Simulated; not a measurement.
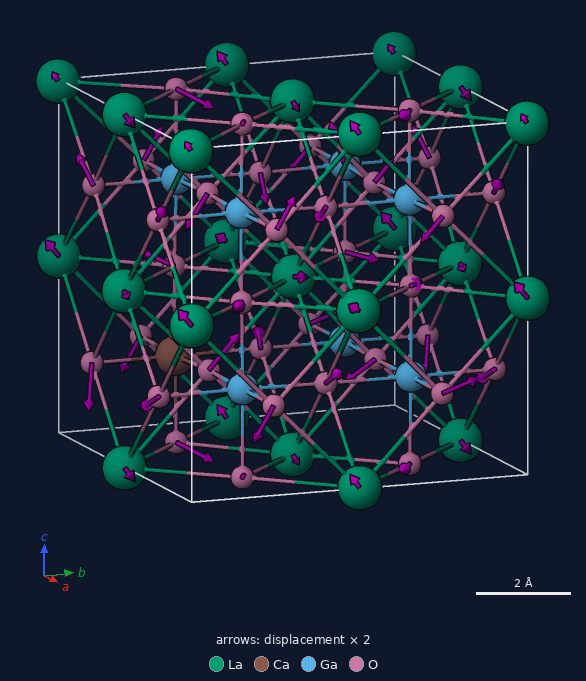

This is a relaxation of a defect cell of composition La₈CaGa₇O₂₃ (cell charge −1). The starting structure is drawn; purple arrows show the displacements, 2 times their true length.

A ball-and-stick model of the cell of the calculation, seen slightly off an axis.

Method: DFT, PBEsol, PAW, plane waves.

The input:
```yaml
crystal:
  lattice:
    - [7.729308, 0.000000, 0.000000]
    - [0.000000, 7.729308, 0.000000]
    - [0.000000, 0.000000, 7.729308]
  atoms:
    - { symbol: La, position: [0.997604, 0.999201, 0.993862] }
    - { symbol: La, position: [0.003583, 0.999279, 0.499878] }
    - { symbol: La, position: [0.997351, 0.501288, 0.001381] }
    - { symbol: La, position: [0.995833, 0.498731, 0.502172] }
    - { symbol: La, position: [0.499071, 0.998485, 0.998594] }
    - { symbol: La, position: [0.503938, 0.994945, 0.500350] }
    - { symbol: La, position: [0.501416, 0.497576, 0.998067] }
    - { symbol: La, position: [0.499046, 0.501663, 0.500532] }
    - { symbol: Ca, position: [0.250548, 0.247228, 0.247493] }
    - { symbol: Ga, position: [0.254169, 0.249993, 0.748425] }
    - { symbol: Ga, position: [0.248886, 0.751886, 0.248683] }
    - { symbol: Ga, position: [0.255391, 0.750888, 0.749861] }
    - { symbol: Ga, position: [0.747060, 0.251971, 0.250818] }
    - { symbol: Ga, position: [0.752193, 0.244581, 0.751387] }
    - { symbol: Ga, position: [0.752426, 0.750771, 0.248337] }
    - { symbol: Ga, position: [0.749192, 0.747605, 0.748220] }
    - { symbol: O, position: [0.254325, 0.248959, 0.003221] }
    - { symbol: O, position: [0.247604, 0.246175, 0.500726] }
    - { symbol: O, position: [0.250168, 0.753320, 0.501495] }
    - { symbol: O, position: [0.746703, 0.251186, 0.000729] }
    - { symbol: O, position: [0.750868, 0.247327, 0.496974] }
    - { symbol: O, position: [0.749327, 0.748431, 0.000610] }
    - { symbol: O, position: [0.749596, 0.751917, 0.504513] }
    - { symbol: O, position: [0.996916, 0.245631, 0.253312] }
    - { symbol: O, position: [0.999101, 0.253291, 0.750130] }
    - { symbol: O, position: [0.001145, 0.745553, 0.249593] }
    - { symbol: O, position: [0.000619, 0.748251, 0.751751] }
    - { symbol: O, position: [0.499651, 0.249210, 0.255237] }
    - { symbol: O, position: [0.498941, 0.245808, 0.755917] }
    - { symbol: O, position: [0.498974, 0.745575, 0.247969] }
    - { symbol: O, position: [0.496823, 0.742755, 0.747439] }
    - { symbol: O, position: [0.250781, 0.999523, 0.246644] }
    - { symbol: O, position: [0.249524, 0.004796, 0.747990] }
    - { symbol: O, position: [0.252366, 0.501594, 0.249413] }
    - { symbol: O, position: [0.253230, 0.499925, 0.746138] }
    - { symbol: O, position: [0.751747, 0.000457, 0.249651] }
    - { symbol: O, position: [0.749248, 0.998790, 0.748875] }
    - { symbol: O, position: [0.750572, 0.498315, 0.248939] }
    - { symbol: O, position: [0.750722, 0.498461, 0.747134] }
  symmetry: { detect: false }
kpoints:
  mp_grid: { grid: [1, 1, 1], shift: [0.25, 0.25, 0.25] }
hamiltonian:
  xc: pbesol
total_charge: -1
scf:
  occupations: { method: fermi_dirac, width: 0.01 }
relax:
  f_tol: 0.03
  max_steps: 80
  escape_saddle: false
  adjacent_minimum: "off"
output:
  forces: true
  eigenvalues: true
  populations: true
  charged_corrections: { epsilon: 27 }
```

Launched with:
```bash
dft run in.yaml --threads 8 --pin off --max-ram 13300MiB --runs-dir r --events-out ev --progress --plain
```

> What happened in the run?

O32 moves most: 0.58 Å along [2 −1 −3]. Largest moves by element: O 0.58 Å, Ga 0.51 Å, La 0.28 Å, Ca 0.03 Å. The cell stays as it was. Near-neighbour distances that change, for instance: La2–O32 2.735 → 3.424 Å, La8–O21 2.767 → 3.402 Å, La2–O36 2.744 → 3.360 Å, Ga12–O19 1.920 → 2.532 Å. Near contacts open: Ga12–O19 (1.92 → 2.53 Å). Among the angles between lasting bonds that change: Ga10–O35–Ga12 178.5° → 142.2°, Ca9–O32–Ga11 179.2° → 146.5°, Ga12–O27–Ga16 178.7° → 148.0°. The energy falls by 5.567 eV per cell of the calculation in 13 accepted moves (14 points after the start). Largest force component: 6.3 eV/Å at the start, 0.011 eV/Å at the end. The line search rejected the trial step at point 10 of the run, counted from 0. Cost: 43 s on 8 threads of Intel(R) Xeon(R) Platinum 8488C, peak memory 1 GiB.

Limits of the set-up: the periodic images lie only 7.7 Å apart, so the values are limited by the cell's size; the cell is charged, on a uniform background, and energies carry no finite-size correction.
